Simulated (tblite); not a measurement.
## Molecular dynamics of C4H8O (part 1 of 2)

The run: molecular dynamics of C4H8O (cyclopropylmethanol), SMILES OCC1CC1. Method and program: GFN2-xTB Langevin dynamics, gas phase (tblite 0.8.0).

It belongs to a series of runs on one base structure; here: H on C replaced by CH2OH.

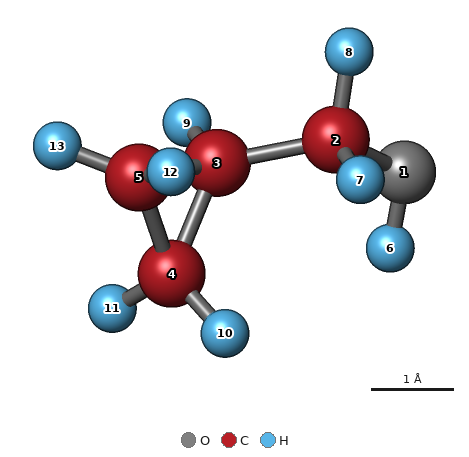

Figure 1. The starting structure (ball-and-stick view, seen at a tilt; atoms are numbered from 1 in the order of the input).

**Input file**
```
{"job": {"kind": "md", "xc": "GFN2-xTB", "basis": "xTB", "temperature": 400, "steps": 2000, "every": 50}, "charge": 0, "multiplicity": 1}
O      2.074350    -0.808856    -0.619076
C      1.307485     0.257406    -0.105323
C     -0.146511     0.169595    -0.510246
C     -1.088722    -0.669358     0.302649
C     -1.197053     0.824522     0.332563
H      1.658960    -1.637461    -0.353478
H      1.386393     0.291741     0.991946
H      1.764197     1.163794    -0.512620
H     -0.290602     0.174604    -1.583961
H     -0.704997    -1.164105     1.183187
H     -1.855019    -1.231119    -0.209411
H     -0.877740     1.338178     1.226758
H     -2.035130     1.291546    -0.160716
```

The first line tells a small driver script what to run in tblite; the rest is the geometry in Å.

Launched with:
```bash
OMP_NUM_THREADS=1 python <driver script> task.json out
```

**What the program printed**
```
t/fs     T/K      E/eV
    0.0   333.4   -453.71366
   25.0   115.4   -453.37475
   50.0   227.7   -453.40944
   75.0   245.0   -453.43244
  100.0   276.5   -453.46083
  125.0   235.1   -453.36484
  150.0   464.0   -453.19241
  175.0   277.1   -453.10212
  200.0   458.1   -453.23623
  225.0   380.7   -453.06884
  250.0   550.1   -453.09408
  275.0   631.4   -453.04970
  300.0   548.4   -452.75864
  325.0   532.2   -452.80144
  350.0   629.1   -452.86199
  375.0   559.8   -452.85299
  400.0   698.0   -452.80612
  425.0   699.3   -452.83941
  450.0   622.6   -452.71330
  475.0   610.7   -452.95312
  500.0   477.7   -452.54545
  525.0   574.8   -453.18720
  550.0   620.7   -453.09047
  575.0   440.2   -452.70459
  600.0   531.2   -453.05858
  625.0   455.6   -452.86010
  650.0   547.4   -452.83332
  675.0   505.9   -452.92380
  700.0   548.8   -452.83624
  725.0   589.1   -452.61479
  750.0   685.4   -452.66993
  775.0   599.6   -452.57728
  800.0   536.0   -452.65259
  825.0   654.9   -453.00308
  850.0   421.6   -452.77774
  875.0   520.4   -452.98456
  900.0   417.6   -453.05633
  925.0   494.3   -453.22167
  950.0   396.8   -452.99719
  975.0   718.1   -453.23106
 1000.0   303.7   -452.51856
```

**Trajectory as extended XYZ (Å, eV, eV/Å), 35 of the 41 frames kept, from step=0 to step=40**
```
13
Properties=species:S:1:pos:R:3:forces:R:3 step=0 time_fs=0.0 energy=-453.71366 temperature=333.4
O     2.0744   -0.8089   -0.6191    0.0042  -0.0010  -0.0021
C     1.3075    0.2574   -0.1053    0.0009  -0.0017  -0.0009
C    -0.1465    0.1696   -0.5102    0.0021   0.0006   0.0028
C    -1.0887   -0.6694    0.3026   -0.0034   0.0041   0.0049
C    -1.1971    0.8245    0.3326    0.0006   0.0027  -0.0019
H     1.6590   -1.6375   -0.3535   -0.0052   0.0038  -0.0032
H     1.3864    0.2917    0.9919   -0.0044  -0.0038  -0.0022
H     1.7642    1.1638   -0.5126   -0.0024  -0.0018   0.0027
H    -0.2906    0.1746   -1.5840    0.0021  -0.0017   0.0042
H    -0.7050   -1.1641    1.1832    0.0067  -0.0017   0.0001
H    -1.8550   -1.2311   -0.2094    0.0026  -0.0035  -0.0010
H    -0.8777    1.3382    1.2268   -0.0045   0.0021  -0.0022
H    -2.0351    1.2915   -0.1607    0.0007   0.0018  -0.0014
13
Properties=species:S:1:pos:R:3:forces:R:3 step=1 time_fs=25.0 energy=-453.37475 temperature=115.4
O     2.1415   -0.8161   -0.6733   -0.6824   0.7349   0.0527
C     1.3093    0.2021   -0.0613   -0.5735  -1.0088  -1.5232
C    -0.1992    0.1753   -0.5039    1.4048   0.7330  -1.8252
C    -1.1181   -0.6416    0.2885   -1.0301  -1.2170   0.3554
C    -1.2122    0.8685    0.3510   -0.3487  -0.1942   0.6863
H     1.8802   -1.6949   -0.3806   -0.2055   0.0802   0.0707
H     1.4157    0.0759    0.9969   -0.2278   0.2386   0.7638
H     1.7501    1.1220   -0.4088    0.1935   0.4021   0.0444
H    -0.3398    0.2706   -1.6264    0.3142  -0.2688   1.3947
H    -0.6133   -1.1419    1.1301   -0.6879   0.1184  -0.3169
H    -1.9364   -1.2616   -0.1997    1.1220   0.9667   0.7159
H    -0.8484    1.3539    1.2573   -0.0737  -0.1997  -0.1909
H    -2.1276    1.3623   -0.0109    0.7950  -0.3854  -0.2277
13
Properties=species:S:1:pos:R:3:forces:R:3 step=2 time_fs=50.0 energy=-453.40944 temperature=227.7
O     2.0754   -0.7972   -0.6994   -0.2651   0.7602   0.1856
C     1.3077    0.2750   -0.0784    0.0346  -1.9145  -0.8209
C    -0.1456    0.0680   -0.4698    0.1650   2.0137  -1.2692
C    -1.1404   -0.6606    0.3316    0.1129   1.2398   0.2119
C    -1.1146    0.8656    0.3463   -0.1435  -0.5543   1.0833
H     1.5088   -1.5763   -0.6313    0.2496   0.0045  -0.0519
H     1.4319    0.1163    0.9976   -0.0406   0.5636   0.0913
H     1.6890    1.2359   -0.4523   -0.0114  -0.4276   0.2771
H    -0.3567    0.1805   -1.5545    0.4935  -0.4238   0.6143
H    -0.8170   -1.1627    1.1951    0.2661  -0.5902   0.8813
H    -1.9738   -1.0717   -0.1673   -0.5528  -0.5927  -0.4002
H    -0.7563    1.3825    1.2477   -0.1380  -0.3818  -0.5016
H    -1.9594    1.3407   -0.0994   -0.1702   0.3031  -0.3011
13
Properties=species:S:1:pos:R:3:forces:R:3 step=4 time_fs=100.0 energy=-453.46083 temperature=276.5
O     2.0837   -0.9489   -0.6472   -0.1879   0.0521  -0.0800
C     1.3329    0.1412   -0.1538   -0.1668   0.3161   0.7210
C    -0.1540    0.1722   -0.4926    0.5658  -0.2290   0.3316
C    -1.1158   -0.5050    0.4379   -0.3867  -1.6150  -0.0812
C    -1.1925    0.9416    0.2846   -0.1649   1.0908  -1.2166
H     1.5820   -1.7650   -0.6617   -0.3105  -0.1347   0.2129
H     1.3848    0.1849    0.9854    0.2953   0.0659  -1.0579
H     1.8703    0.9693   -0.6317   -0.2331   0.3147   0.4754
H    -0.3623    0.1425   -1.5468    0.0104  -0.3511  -0.2842
H    -0.7841   -0.8669    1.4108    0.1953   0.0397  -0.3452
H    -1.8383   -1.1848   -0.0046   -0.1544   0.2721   0.0881
H    -0.8511    1.5208    1.0950    0.2134   0.6270   0.7693
H    -1.9642    1.4435   -0.3215    0.3242  -0.4486   0.4668
13
Properties=species:S:1:pos:R:3:forces:R:3 step=5 time_fs=125.0 energy=-453.36484 temperature=235.1
O     2.0749   -0.9466   -0.5474    0.6973   0.5844  -0.3909
C     1.3069    0.1395   -0.1160   -0.2515   0.4131   0.4919
C    -0.1674    0.0726   -0.5340    1.1235   0.5569  -0.6921
C    -1.1585   -0.4796    0.4107   -1.8743   0.8411  -2.5833
C    -1.0915    0.9951    0.1928   -0.7454   1.3026  -0.2423
H     1.5867   -1.7485   -0.4530   -0.5537  -0.7741   0.2066
H     1.3737    0.2122    1.0269   -0.1349   0.1038  -1.1721
H     1.7779    1.0415   -0.5827   -0.2727  -0.5592   0.4796
H    -0.3413   -0.0282   -1.6241    0.2811  -0.0316   0.7586
H    -0.8303   -0.9038    1.2519    1.2308  -1.2038   3.1702
H    -2.0397   -0.9858    0.0334    0.0550  -0.0259  -0.2197
H    -0.7444    1.6818    1.0013   -0.2027  -0.7789  -0.8885
H    -1.8646    1.4539   -0.4827    0.6475  -0.4284   1.0820
13
Properties=species:S:1:pos:R:3:forces:R:3 step=6 time_fs=150.0 energy=-453.19241 temperature=464.0
O     2.1135   -0.9524   -0.5288   -1.1580   0.1196   1.0153
C     1.2693    0.1470   -0.0824    1.9423  -0.3776   1.0131
C    -0.1739    0.0237   -0.5400    1.0211  -0.3271   0.0188
C    -1.2790   -0.4730    0.3541    1.1073   1.3310   1.0755
C    -1.0254    1.0160    0.1313   -0.6876   0.4196   0.3992
H     1.8244   -1.7202    0.0288    0.4364   0.7504  -0.8413
H     1.4957    0.2718    1.0369   -1.1187  -0.5677  -0.8509
H     1.7397    1.1041   -0.4084   -0.3789  -0.6927  -0.7569
H    -0.2000   -0.2438   -1.5956   -0.2593   0.3989   0.1641
H    -0.9571   -0.7546    1.3688   -0.4570  -0.2999  -0.6123
H    -2.1734   -0.9163   -0.0267    0.0004  -0.2010  -0.1771
H    -0.5456    1.5399    0.9595   -0.0921  -0.1855  -0.1464
H    -1.6810    1.7035   -0.3749   -0.3560  -0.3680  -0.3012
13
Properties=species:S:1:pos:R:3:forces:R:3 step=7 time_fs=175.0 energy=-453.10212 temperature=277.1
O     2.0260   -1.0344   -0.5653    0.0329  -0.3051  -0.1208
C     1.2894    0.0625   -0.0985    2.7111   1.7297   2.0314
C    -0.1004    0.1444   -0.5169   -2.1287  -0.3303  -0.7084
C    -1.1879   -0.4399    0.3501    0.2511   0.5933   0.6669
C    -1.0875    1.0625    0.1846    0.2166  -2.4255  -1.4581
H     1.9821   -1.7585    0.0751   -0.1605   0.1560  -0.2327
H     1.4798    0.1676    1.0388   -0.8565  -0.3635  -1.0876
H     1.8249    1.0012   -0.4328   -0.2089  -0.7389  -0.3410
H    -0.2152   -0.0494   -1.6165    0.0436   0.4428   1.0275
H    -0.9099   -0.8433    1.3520   -0.4233   0.1529  -1.1012
H    -2.0422   -0.8318   -0.1718    0.0144  -0.5904   0.2969
H    -0.8790    1.6625    0.9682    1.5620   1.3625   2.5437
H    -1.8685    1.5497   -0.3040   -1.0539   0.3164  -1.5166
13
Properties=species:S:1:pos:R:3:forces:R:3 step=8 time_fs=200.0 energy=-453.23623 temperature=458.1
O     1.9246   -1.0919   -0.5999    1.5452   1.1494  -0.8067
C     1.3715    0.0908   -0.1216    1.1403   1.2842   1.4161
C    -0.0648    0.1485   -0.4936   -1.7434   0.6908   0.2712
C    -1.1764   -0.3963    0.4324    1.0862  -0.1317  -0.4818
C    -1.0827    1.0431    0.1578   -0.0258   2.5807   1.8438
H     1.4955   -1.8128   -0.2119   -1.0109  -1.5747   0.8518
H     1.5569    0.2628    1.0049   -0.5213  -0.6780  -0.9682
H     2.0029    0.9235   -0.5353   -0.7104  -0.5711  -0.2852
H    -0.1939    0.0586   -1.5697   -0.0982  -0.2416   0.1367
H    -0.7969   -0.6898    1.4010   -0.2589  -0.2550   0.0101
H    -2.0004   -0.9618    0.0381    0.0549  -0.1897  -0.0660
H    -0.8766    1.7579    1.0448    0.5068  -1.4104  -1.1784
H    -1.8477    1.6140   -0.3554    0.0355  -0.6531  -0.7433
13
Properties=species:S:1:pos:R:3:forces:R:3 step=9 time_fs=225.0 energy=-453.06884 temperature=380.7
O     1.8714   -1.1432   -0.6526   -1.4719  -0.8364   0.0902
C     1.3695    0.1243   -0.2107   -0.4683  -1.3040  -0.9295
C    -0.1097    0.1350   -0.4649   -0.6636   0.3838  -0.0214
C    -1.0637   -0.3797    0.5755   -0.2441  -0.3643   1.1818
C    -1.0473    1.0893    0.1888   -0.8510   2.0999   0.5650
H     1.0759   -1.7791   -0.6241    1.6864   1.1053   0.0009
H     1.5775    0.2449    0.8107    0.1274  -0.0046   1.8424
H     1.9401    0.8844   -0.6929    0.2305   0.6139  -0.9235
H    -0.4129   -0.0706   -1.4672    0.2607  -0.4071  -0.7297
H    -0.7228   -0.7633    1.5837    0.0084   0.9186  -1.1957
H    -1.9111   -1.0367    0.2839    0.5251   0.8712  -0.1268
H    -0.5845    1.9673    0.7825   -0.7453  -1.9308  -0.3633
H    -1.9639    1.5478   -0.3529    1.6057  -1.1455   0.6097
13
Properties=species:S:1:pos:R:3:forces:R:3 step=11 time_fs=275.0 energy=-453.04970 temperature=631.4
O     1.9379   -1.1550   -0.5509    0.1245  -0.8800   0.3418
C     1.3220    0.0829   -0.4954   -0.5745   0.7325  -0.7110
C    -0.1789   -0.0226   -0.4908   -2.1831   0.0698   1.3415
C    -0.9991   -0.1681    0.8182    0.3705  -1.2376  -0.1775
C    -1.1007    1.0967    0.1124    3.9269  -0.2037   0.1724
H     1.3276   -1.6778   -0.0431    0.1003  -1.0839   0.4298
H     1.6186    0.6144    0.4367    0.2764   0.2730  -0.8366
H     1.5877    0.4531   -1.5060    0.2493   1.1006   0.8624
H    -0.5778   -0.6203   -1.3345    0.1639   0.5883   0.5138
H    -0.5579   -0.2054    1.7865    0.9179   0.2879   0.4083
H    -1.8316   -0.8376    0.8900   -0.4999  -0.3177  -0.6851
H    -0.4747    1.8869    0.5683   -0.7802  -0.1545  -0.4967
H    -1.9063    1.3530   -0.4460   -2.0920   0.8253  -1.1630
13
Properties=species:S:1:pos:R:3:forces:R:3 step=12 time_fs=300.0 energy=-452.75864 temperature=548.4
O     1.9374   -1.1234   -0.4592    2.5986  -1.2799   3.1073
C     1.2546    0.0235   -0.6707   -1.4918   1.4985   0.4219
C    -0.2400   -0.1363   -0.4580   -1.5777   0.4975   1.5596
C    -0.9956   -0.0933    0.9359    0.5720  -0.2762  -1.3369
C    -1.0164    1.0989    0.0249   -0.5113  -0.6873  -0.4586
H     2.3940   -1.0040    0.4390   -0.8089  -0.8649  -1.5610
H     1.5829    0.9194   -0.0424    0.0155  -0.9492  -0.9917
H     1.3918    0.1148   -1.7335   -0.0684   1.2014  -0.7269
H    -0.7069   -0.8061   -1.2158    0.2741   0.7244   0.6776
H    -0.5453   -0.1588    1.9130    0.6547   0.4094  -0.2558
H    -1.9502   -0.5917    0.9955    0.0138  -0.4439  -0.2904
H    -0.4536    2.0088    0.3746   -0.9658  -0.9744  -0.9323
H    -2.0102    1.1075   -0.5138    1.2952   1.1447   0.7873
13
Properties=species:S:1:pos:R:3:forces:R:3 step=13 time_fs=325.0 energy=-452.80144 temperature=532.2
O     1.9914   -1.0937   -0.2180   -0.9943   0.7059  -0.2953
C     1.1327   -0.0818   -0.8217    0.8948   1.2673   1.9884
C    -0.3565   -0.1442   -0.4691    0.7276  -0.2121   0.5558
C    -0.7938   -0.0551    0.9638    0.1422   1.4209   0.2366
C    -1.0942    1.1196   -0.1349   -0.5970  -2.7063   2.3304
H     2.5819   -0.6853    0.4116   -0.0293   0.0955   0.2511
H     1.5597    0.9972   -0.6159   -0.7380  -1.7880  -0.1071
H     1.2506   -0.2643   -1.8338    0.0696  -0.1765  -2.2251
H    -0.9271   -0.8807   -1.0332    0.2954   0.1066  -0.0308
H    -0.1164    0.2206    1.8396   -0.5030  -0.1916  -1.6902
H    -1.4978   -0.7921    1.3739   -0.1451   0.6978  -0.7223
H    -0.4704    1.9412    0.1497   -0.3588   0.5111  -0.4024
H    -2.1663    1.2101   -0.4096    1.2359   0.2694   0.1110
13
Properties=species:S:1:pos:R:3:forces:R:3 step=14 time_fs=350.0 energy=-452.86199 temperature=629.1
O     1.9240   -1.0042   -0.0732   -0.6378   0.9576  -2.9335
C     1.1400   -0.1819   -1.0629    0.0953   0.2580   2.4931
C    -0.3699   -0.2224   -0.4891    1.1317   1.5807  -0.5324
C    -0.5868    0.0750    0.9746    0.0507   0.8236  -0.5136
C    -1.1805    1.0553   -0.0289    3.8376  -1.9492  -0.1911
H     1.7447   -0.6078    0.7554   -0.1350   0.4078   1.1682
H     1.6274    0.8440   -1.2106   -0.8444  -0.7754   1.0236
H     1.3525   -0.5981   -2.0252   -0.6554  -0.9209  -0.3618
H    -0.9149   -1.0207   -0.9806   -0.0466   0.0783   0.3920
H     0.2005    0.4813    1.6226   -0.1289  -0.3328  -0.4880
H    -1.2417   -0.5787    1.5149   -0.3059  -0.0864   0.1094
H    -0.6597    1.9786   -0.2210    0.1087   0.1115   0.2912
H    -2.1836    1.1179   -0.1715   -2.4701  -0.1529  -0.4572
13
Properties=species:S:1:pos:R:3:forces:R:3 step=15 time_fs=375.0 energy=-452.85299 temperature=559.8
O     1.9013   -0.9062   -0.0883    0.2548  -0.3062   1.4324
C     0.9996   -0.2256   -0.9816    2.9524  -2.1346  -1.3457
C    -0.3208   -0.2694   -0.4305   -1.4239  -0.2759  -0.3985
C    -0.4834    0.2269    0.9874   -1.7666  -1.1750  -0.8672
C    -1.1181    0.9485   -0.1363   -2.3728  -0.5139  -1.0336
H     1.5271   -1.1161    0.8417    0.3126   0.7394  -2.1538
H     1.4578    0.6951   -1.3091   -0.0679   0.8584   0.5878
H     1.0894   -0.8551   -1.9293   -0.3651   0.4282   0.7038
H    -0.8657   -1.1436   -0.8895    0.1787   0.8513   1.2632
H     0.2915    0.7693    1.3991    1.5480   0.5511   0.8939
H    -1.0907   -0.3638    1.6433   -0.1282  -0.0111   0.3678
H    -0.8498    1.9566   -0.3781    0.2660   0.0485  -0.1618
H    -2.1695    0.6742   -0.4062    0.6119   0.9399   0.7116
13
Properties=species:S:1:pos:R:3:forces:R:3 step=16 time_fs=400.0 energy=-452.80612 temperature=698.0
O     2.1046   -0.8829   -0.1592   -0.5892   0.1268  -1.4597
C     1.0201   -0.2520   -0.8552    0.0740   0.2305  -1.2897
C    -0.4127   -0.3980   -0.3708    0.0862  -0.6130   1.4683
C    -0.6233    0.3270    0.9700    1.4302  -0.0487   0.0849
C    -1.1488    0.9051   -0.2533   -2.3181   2.7603  -2.0141
H     1.8230   -1.1818    0.6886   -0.4789  -0.2234   0.8385
H     1.2014    0.8150   -0.8004    0.3144   0.5563   0.0882
H     1.0847   -0.4554   -1.9776    0.1322  -0.4243   1.2831
H    -0.8820   -1.4145   -0.3951    0.2739   1.1720  -0.5275
H     0.2765    0.7445    1.4706   -1.0114  -0.3513  -0.1792
H    -1.4440   -0.0488    1.5174   -0.0347  -0.4502   1.2230
H    -0.7325    1.8612   -0.7369   -0.1612  -1.6608   0.7183
H    -2.3226    1.0890   -0.2807    2.2826  -1.0741  -0.2339
13
Properties=species:S:1:pos:R:3:forces:R:3 step=18 time_fs=450.0 energy=-452.71330 temperature=622.6
O     2.0845   -1.0021   -0.2228    2.8080  -0.0254   2.7980
C     1.1989   -0.1198   -0.7297   -1.6748   1.2933   0.6623
C    -0.1918   -0.2355   -0.1071    1.6779  -4.4621  -1.6520
C    -0.8907    0.4937    0.9290   -1.2375  -1.2072   0.9781
C    -1.2812    0.5972   -0.4780   -1.5749   2.4821  -1.3662
H     2.5586   -0.5764    0.6019   -1.2062  -1.2328  -1.8728
H     1.5098    0.9136   -0.6589    0.3739   0.6022   0.0236
H     1.0866   -0.3581   -1.7589   -0.1360  -0.2570  -1.1797
H    -0.5233   -1.3184   -0.1769    0.7280   0.8487   0.1392
H    -0.3113    1.2727    1.2453    0.6577   1.8918   1.6148
H    -1.5673   -0.1172    1.5422    0.6699   0.8051   0.2679
H    -1.2809    1.5253   -1.0151    0.9735   0.5854  -0.0210
H    -2.1452    0.1408   -0.7937   -2.0595  -1.3238  -0.3921
13
Properties=species:S:1:pos:R:3:forces:R:3 step=19 time_fs=475.0 energy=-452.95312 temperature=610.7
O     2.1939   -0.9820   -0.1490   -0.5399   0.6296  -2.2039
C     1.2640   -0.0385   -0.6773   -1.4692  -0.3441   0.2283
C    -0.2350   -0.3067   -0.1708    2.7879  -2.6229   0.4095
C    -0.8696    0.6291    0.7942    1.0035   0.3872   2.3429
C    -1.4395    0.4447   -0.4728   -3.1703  -0.0924  -4.4143
H     2.1606   -0.9940    0.7733   -0.1655   0.0936   2.1020
H     1.4802    1.0121   -0.3820    0.2783  -0.5212  -0.2893
H     1.3658   -0.1991   -1.7680   -0.2544   0.3623   0.4652
H    -0.3447   -1.4152    0.0404    0.1248   1.2622  -0.1728
H    -0.4534    1.5814    1.0032    0.5706   0.3996   0.5825
H    -1.4742    0.1465    1.5157   -0.0147   0.0669   1.3080
H    -1.3355    1.1561   -1.2931   -0.3000   0.1128   0.3458
H    -2.4492   -0.0525   -0.4367    1.1489   0.2664  -0.7038
13
Properties=species:S:1:pos:R:3:forces:R:3 step=20 time_fs=500.0 energy=-452.54545 temperature=477.7
O     2.2200   -0.9370   -0.1040   -2.4391   2.2094   0.2235
C     1.1594    0.0282   -0.6553    0.3506  -1.5532   1.0650
C    -0.2277   -0.3595   -0.1136    2.6826  -1.0238  -1.9454
C    -0.7460    0.6356    0.7449   -2.7718   2.7280   1.2868
C    -1.4544    0.3419   -0.5547   -1.8942  -0.9739  -0.6311
H     1.9931   -1.0105    0.8633    0.4414   0.0850  -1.3025
H     1.2153    1.0883   -0.2828    1.2102  -0.9666  -0.8128
H     1.1344   -0.1025   -1.7364    0.6469   0.2264   0.0903
H    -0.3402   -1.4160    0.0234   -0.0206  -0.3074   0.4650
H    -0.4205    1.6934    0.6506    0.4334  -0.9789   0.6340
H    -1.3229    0.4611    1.6219   -0.0132  -0.2497   0.7524
H    -1.4966    1.1747   -1.2821    0.0575  -1.0760   0.3160
H    -2.3478   -0.4096   -0.5452    1.3164   1.8807  -0.1412
```

Timing: the tblite run behind this (13 atoms in its input) took 21 s of wall time on one thread (processor not recorded).
